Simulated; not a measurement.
The system is Mg2C (model cell, started as antifluorite), space group Fm-3m.

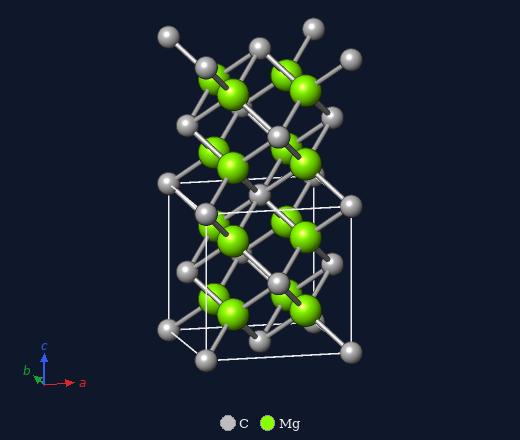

The structure (carbon light grey, magnesium green). 1×1×2 conventional cells are drawn. Some periodic images of atoms are drawn too.

Symmetry: Fm-3m, No. 225, cubic system. Conventional cell: a = 5.357 Å, b = 5.357 Å, c = 5.357 Å, α = 90.00°, β = 90.00°, γ = 90.00°. Nearest to C lie 8 Mg at 2.32 Å. Nearest to Mg lie 4 C at 2.32 Å. Farther neighbours are not listed.

```yaml
crystal:
  lattice:
    - [0.00000, 2.67861, 2.67861]
    - [2.67861, 0.00000, 2.67861]
    - [2.67861, 2.67861, 0.00000]
  atoms:
    - { symbol: C, position: [0.00000, 0.00000, 0.00000] }
    - { symbol: Mg, position: [0.25000, 0.25000, 0.25000] }
    - { symbol: Mg, position: [0.75000, 0.75000, 0.75000] }
```

Computed with an electronic-structure code: DFT LDA, scalar-relativistic, plane waves, PAW. Run with cutoff 420 eV, 8×8×8 k-mesh, 4×4×4 q-mesh, fixed occupations. With the field response the log warns that the k mesh is coarse for the force constants too, so the frequencies may not be converged. The program warns that the interpolation holds no quadrupole term, so branches close to Γ can be off in this crystal. The starting cell was built on a prototype and not taken from a measurement, so the phase need not exist.

Activity x (w_L - w)^4 (n + 1)/w, 532 nm, 300 K; the tensors are static ones, while 532 nm light lies above the computed direct gap, where resonance would change the heights; modes without the macroscopic field alone.

What does the calculation give for the Raman spectrum?

3 atoms give 6 optical modes at Γ; symmetry groups them and decides which can show, and 1 distinct line is stronger than 1 % of the strongest. The crystal has an inversion centre, so only even (g) modes are Raman active. The strongest Raman line lies at 383 cm⁻¹ (T2g).

Raman lines, with heights relative to the strongest:

| position (cm⁻¹) | label | relative intensity |
| --- | --- | --- |
| 383 | T2g | 100 |
| 421 | T1u | 0.0 |

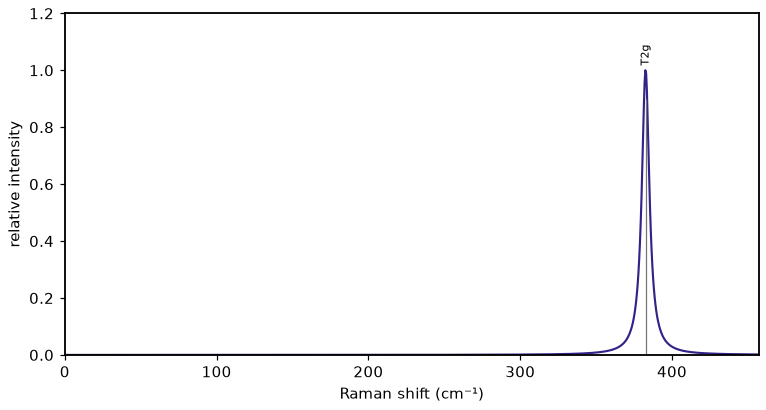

The Raman spectrum, broadened with Lorentzians of width 6 cm⁻¹; bars mark the lines.

The run (DFPT phonons and Raman tensors, LDA, Mg2C, 3 atoms, k-mesh 8×8×8, cutoff 420 eV, q-mesh 4×4×4) took 3.8 min on 4 threads of Arm Neoverse V2, shared host.

[Logs are printed without paths, hosts, clocks, repeated set-up lines and the standing remarks that a program may print on its own settings, such as how far it seeks lower states.]

[Hosts, paths, dates, database ids (printed as entryN), source tags and the programs' standing remarks are cut or masked in the printed files.]
